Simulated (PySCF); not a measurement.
## Kr⁺: atomic calculation

System: Kr⁺, configuration 1s2 2s2 2p6 3s2 3p6 3d10 4s1 4p6, multiplicity 2.
Method: unrestricted PBE, aug-cc-pwCVTZ-PP with ECP10, scalar-relativistic core potential (PySCF).

## Input file
```python
from pyscf import gto, scf, dft, mp, cc
mol = gto.M(atom="Kr 0 0 0", charge=1, spin=1, symmetry="D2h",
            basis="aug-cc-pwCVTZ-PP",
            ecp="aug-cc-pwCVTZ-PP")
mf = dft.UKS(mol, xc="PBE")
mf.irrep_nelec = {'Ag': (4, 3), 'B1g': (1, 1), 'B2g': (1, 1), 'B3g': (1, 1), 'B1u': (2, 2), 'B2u': (2, 2), 'B3u': (2, 2)}
mf.kernel()
```

The script is an equivalent of what the driver set up; the driver started from orbitals of its own, so the log can be shorter than this script's would be, and it computed the properties (radii, ⟨L²⟩, response) afterwards. It held the occupations shell by shell, which the script's counts by irreducible representation don't always enforce.

Hardware: 1 CPU thread, shared host.

## Output (extracts)
```
damping factor = 0
level_shift factor = 0
DIIS = <class 'pyscf.scf.diis.CDIIS'>
diis_start_cycle = 1
diis_space = 10
diis_damp = 0
SCF conv_tol = 1e-09
SCF conv_tol_grad = None
number electrons alpha = 13  beta = 12
XC functionals = PBE
    J. P. Perdew, K. Burke, and M. Ernzerhof.,  Phys. Rev. Lett. 77, 3865 (1996)
    J. P. Perdew, K. Burke, and M. Ernzerhof.,  Phys. Rev. Lett. 78, 1396 (1997)
    J. P. Perdew, K. Burke, and M. Ernzerhof.,  Phys. Rev. Lett. 77, 3865 (1996)
    J. P. Perdew, K. Burke, and M. Ernzerhof.,  Phys. Rev. Lett. 78, 1396 (1997)
cycle= 1 E= -462.534107830978  delta_E= -0.0274  |g|= 0.0627  |ddm|= 0.48
cycle= 2 E= -462.534228320524  delta_E= -0.00012  |g|= 0.0521  |ddm|= 0.0843
cycle= 3 E= -462.534472192543  delta_E= -0.000244  |g|= 0.00695  |ddm|= 0.0275
cycle= 4 E= -462.534475165737  delta_E= -2.97e-06  |g|= 0.000882  |ddm|= 0.00332
cycle= 5 E= -462.534475440647  delta_E= -2.75e-07  |g|= 8.39e-05  |ddm|= 0.00145
cycle= 6 E= -462.534475442658  delta_E= -2.01e-09  |g|= 1.13e-06  |ddm|= 0.000162
cycle= 7 E= -462.534475442661  delta_E= -2.5e-12  |g|= 5.72e-08  |ddm|= 2.55e-06
converged SCF energy = -462.534475442661  <S^2> = 0.75108383  2S+1 = 2.0010835
```

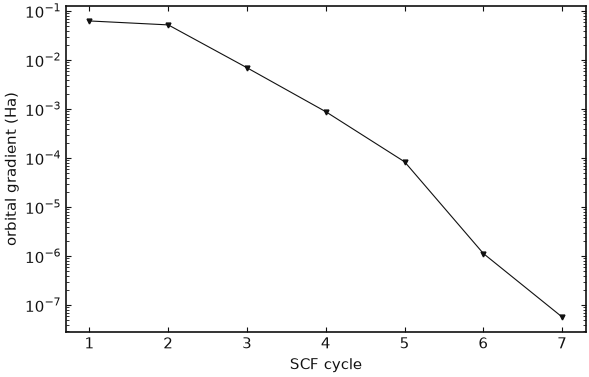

Convergence: orbital gradient against the SCF cycle. The residual falls at every step. It goes from 0.063 to 5.7×10⁻⁸ in 7 steps.

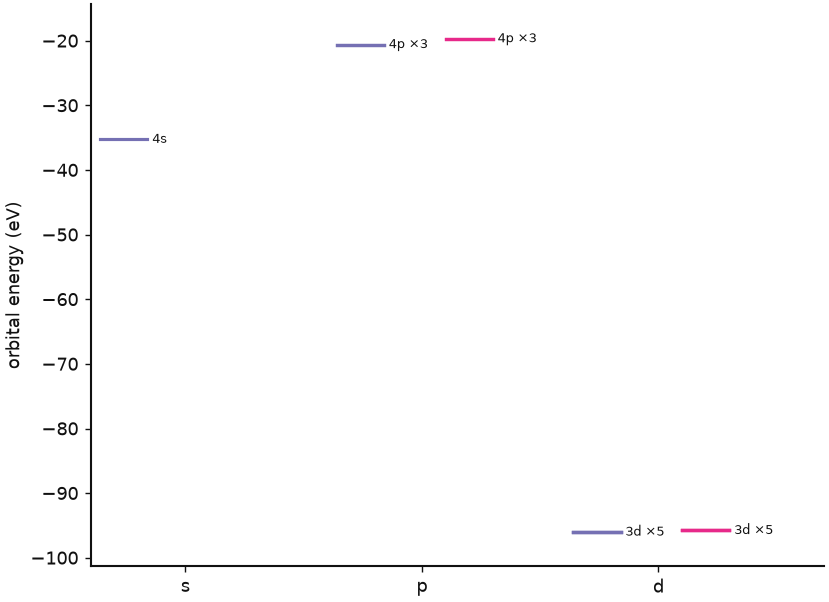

Orbital energies of the mean field, from the top down to −96.0 eV, by angular momentum, α spin at the left of each column and β at the right; ×n counts the orbitals under one label. Empty levels that the record names by l alone aren't drawn. The highest filled orbital is 4p β at −19.7 eV, the lowest empty one s β at −34.2 eV.

## Summary

- outcome: converged
- total energy (valence electrons, under a core potential): −462.534475 hartree
- ⟨S²⟩: 0.751
- SCF iterations: 7
- CPU time: 1.2 s (integrals apart)

## Remarks

The driver held the occupations shell by shell, and empty s levels lie below the filled 4p. This is not the ground configuration of the species.
